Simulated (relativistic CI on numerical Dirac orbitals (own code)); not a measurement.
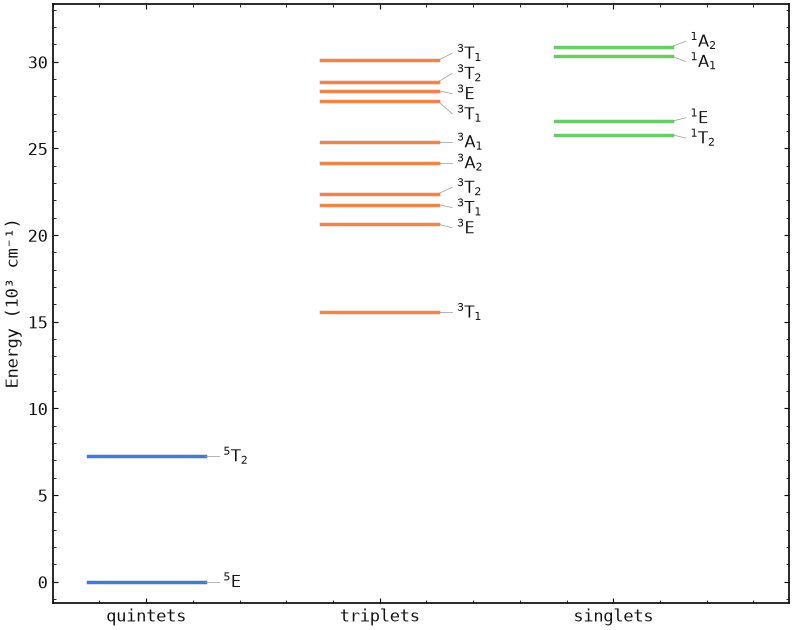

Terms of d⁴ with B = 1,100 and C = 3,870 cm⁻¹ in a field of Oh symmetry with 10Dq = 7,250 cm⁻¹. Parametric ligand-field model of a d shell (Racah B and C, crystal field, no spin-orbit coupling), computed by exact diagonalisation.

Question: What absorption bands follow from this ladder?

Answer: The ground term is ⁵E, high spin, with 1.0 electrons in the e pair. Lowest spin-allowed bands: ⁵T₂ at 7,250 cm⁻¹. Lowest spin-forbidden terms: ³T₁ at 15,600 cm⁻¹ and ³E at 20,600 cm⁻¹.
